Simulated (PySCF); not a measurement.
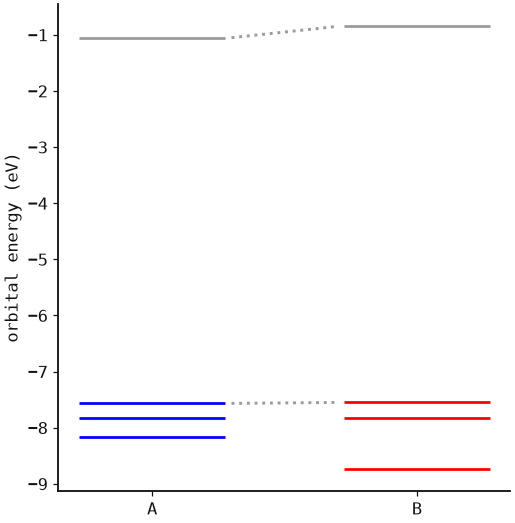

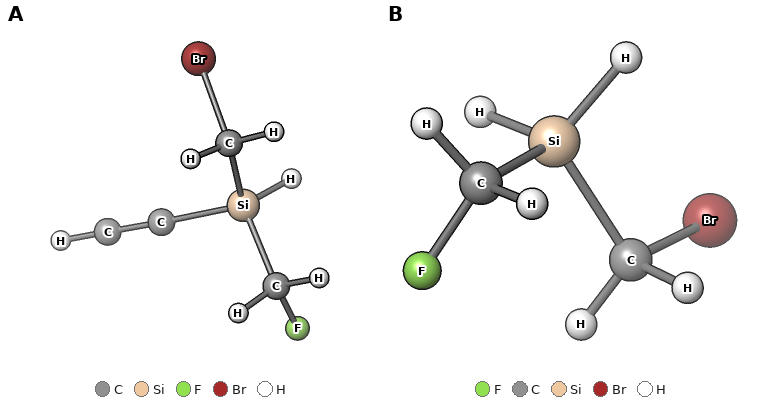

Related molecules: A is C₄H₆BrFSi, SMILES C#C[Si@H](CF)CBr; B is C₂H₆BrFSi, SMILES FC[SiH2]CBr. Frontier orbital energies, B3LYP/def2-SVPD in PySCF, at a GFN2-xTB geometry (no frequency check); drawn are at most three filled levels and, in grey, the LUMO with any level within 0.03 eV of it; dotted lines join the HOMOs and the LUMOs.

Question: What does the change do to the frontier levels?

Answer: From A to B the HOMO hardly moves and the LUMO rises by 0.20 eV, so the separation goes from 6.52 to 6.70 eV.

Limits of at least one run: one conformer of a flexible molecule; spin-orbit coupling is left out, and with Br it can shift these levels and split any degenerate set; the tight-binding geometry is rougher than a DFT one and adds to the error.

Timing: of two timed runs behind this (TDDFT B3LYP/def2-SVPD; inputs of 11 to 13 atoms), the shorter needed 26 s of wall time and the longer 55 s, on one thread of Arm Neoverse V1. The hosts were shared, so the times are rough.
